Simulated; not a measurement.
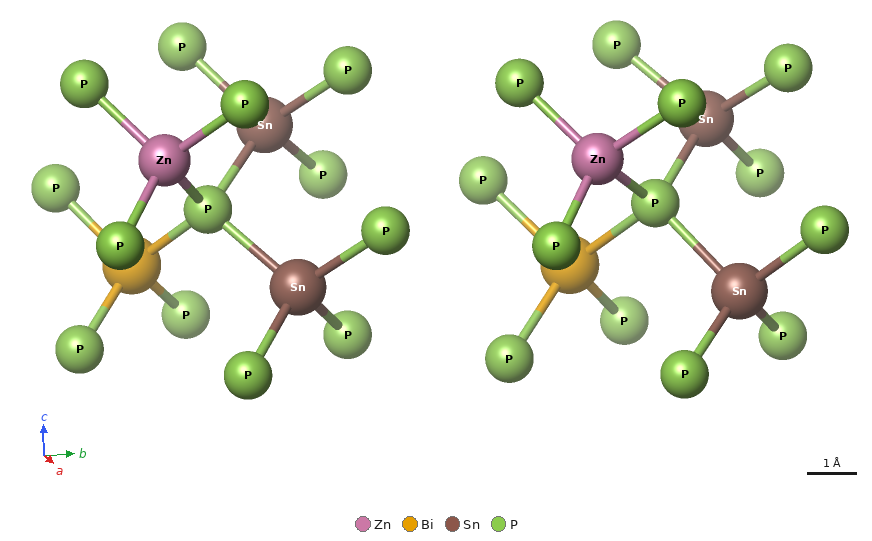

Two geometries of a defect cell of composition Zn15BiSn16P32 (cell charge +3), drawn at one scale. One is the start of a relaxation, the other its converged end. The picture is a ball-and-stick view of the atoms within 4.2 Å of the atom that moves most (axes of the cell of the calculation (origin shifted)), seen slightly off an axis.

These are results of an electronic-structure code, DFT, PBEsol, PAW, plane waves, not measurements. Set-up: plane-wave cutoff 420 eV; k-point mesh 1 × 1 × 1; mesh shifted by (0.25, 0.25, 0.25); collinear spin; atoms relaxed in a fixed cell; force threshold 0.03 eV/Å; at most 80 steps.

> Which one is relaxed?

The right one is the relaxed one. After 4 geometry steps the energy has fallen by 2.264 eV per cell of the calculation. The largest force component goes from 2.1 to 0.021 eV/Å. The atom that moves furthest is a P atom (0.31 Å along [1 1 1]). By element the largest moves are P 0.31 Å, Sn 0.17 Å, Zn 0.16 Å, Bi 0.05 Å. The cell doesn't change. Among the contacts that change: Bi–P 2.363 → 2.625 Å, Bi–P 2.381 → 2.615 Å, P–Zn 2.398 → 2.331 Å, P–Sn 2.568 → 2.501 Å. Among the angles between lasting bonds that change: P–Zn–P 111.7° → 100.7°, P–Sn–P 111.5° → 103.1°, Zn–P–Bi 115.1° → 107.0°. The program noted that the starting moments weren't kept.

Limits of the set-up: the cell is charged, on a uniform background, and energies carry no finite-size correction.

Timing: the PBEsol relaxation behind this (64 atoms in its input) took 6.1 s (wall time) on one NVIDIA GB200 GPU, with 8 threads of Arm Neoverse V2. Launch command: `dft run in.yaml --threads 8 --pin off --max-ram 118750MiB --runs-dir r --events-out ev --progress --plain --backend cuda --devices 0, --max-vram 170GiB`. The host was shared, so the time is rough. The program was a development build.
